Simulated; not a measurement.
Input

```
crystal:
  periodic: [false, false, false]
  atoms:
    - {symbol: Nb, position_ang: [0.153898, -0.007642, 0.412000]}
    - {symbol: N, position_ang: [-0.007430, -0.189210, 2.220018]}
    - {symbol: C, position_ang: [-0.498553, -0.152303, 3.548710]}
    - {symbol: H, position_ang: [-1.110918, 0.762402, 3.782597]}
    - {symbol: H, position_ang: [-1.149894, -1.029682, 3.807616]}
    - {symbol: H, position_ang: [0.324770, -0.160885, 4.312063]}
    - {symbol: N, position_ang: [2.153213, 0.282930, 0.014512]}
    - {symbol: C, position_ang: [3.255222, 0.194468, 0.934758]}
    - {symbol: C, position_ang: [2.586609, 0.337467, -1.358087]}
    - {symbol: H, position_ang: [3.887898, -0.723565, 0.769047]}
    - {symbol: H, position_ang: [2.880534, 0.158916, 1.976044]}
    - {symbol: H, position_ang: [3.957765, 1.069147, 0.845945]}
    - {symbol: H, position_ang: [1.717157, 0.423508, -2.046001]}
    - {symbol: H, position_ang: [3.250785, 1.221714, -1.564127]}
    - {symbol: H, position_ang: [3.171020, -0.572198, -1.674483]}
    - {symbol: N, position_ang: [-0.895827, 1.431556, -0.698707]}
    - {symbol: C, position_ang: [-1.155513, 2.759254, -0.205144]}
    - {symbol: C, position_ang: [-1.329594, 1.293649, -2.067260]}
    - {symbol: H, position_ang: [-0.640412, 3.562006, -0.807141]}
    - {symbol: H, position_ang: [-0.805141, 2.858738, 0.844538]}
    - {symbol: H, position_ang: [-2.250232, 3.028550, -0.222686]}
    - {symbol: H, position_ang: [-1.136104, 0.262993, -2.430273]}
    - {symbol: H, position_ang: [-2.429545, 1.498384, -2.210076]}
    - {symbol: H, position_ang: [-0.803501, 2.007940, -2.761371]}
    - {symbol: N, position_ang: [-0.946281, -1.533948, -0.522074]}
    - {symbol: C, position_ang: [-0.453368, -2.887148, -0.557244]}
    - {symbol: C, position_ang: [-2.384140, -1.513063, -0.634281]}
    - {symbol: H, position_ang: [-0.884064, -3.542543, 0.254264]}
    - {symbol: H, position_ang: [0.650771, -2.900643, -0.435872]}
    - {symbol: H, position_ang: [-0.692037, -3.409441, -1.527379]}
    - {symbol: H, position_ang: [-2.765981, -0.473605, -0.574070]}
    - {symbol: H, position_ang: [-2.755374, -1.953076, -1.603016]}
    - {symbol: H, position_ang: [-2.895732, -2.104691, 0.177200]}
basis:
  gaussian: {orbitals: def2-TZVP, fitting: {mean_field: def2-universal-jkfit}, initial_orbitals: start.molden}
total_charge: -1
magnetization: {spin_polarized: true, initial_magnetization: 1}
hamiltonian: {xc: pbe0, dispersion: d4}
scf: {omitted_lower_state_checks: [starts]}
output: {orbitals: {seedname: orbitals}}
```

Run with:

```sh
dft run in.yaml --threads 2 --pin off --events-out ev --progress --plain --max-ram 22528MiB --backend cuda --devices 0, --max-vram 18GiB
```

Geometry: PBE-D4/def2-SVP; core potentials replace the inner electrons of Nb; the highest occupied orbital lies above zero, a sign that basis and functional describe the outermost electron poorly.

Computed with an electronic-structure code, UKS PBE0-D4/def2-TZVP.

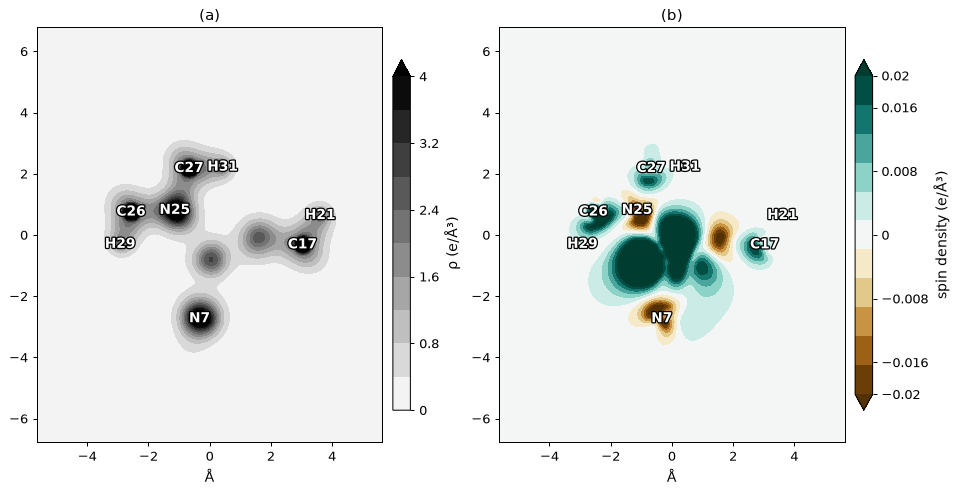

C₇H₂₁N₄Nb (Nb(NMe)(NMe2)3) (charge −1, doublet). (a) electron density; (b) spin density on the plane of atoms N25, C27 and H31.

Describe what can be read from this map.

Answer.
- Atoms in the plane: N, C and H.
- C–N (1.44 Å): ρ is about 2 e/Å³ halfway.
- C–H (1.13 Å): ρ at the midpoint is about 1.9 e/Å³.
- The unpaired spin (1 electron) lies mostly on Nb1 (about 0.8), in electrons by Hirshfeld's partition.

Timing: the PBE0-D4/def2-TZVP single point behind this (33 atoms in its input) took 6 s of wall time on one NVIDIA H100 GPU, with 2 threads of AMD EPYC 7R13. The host and GPU were shared with other jobs. The program was a development build.
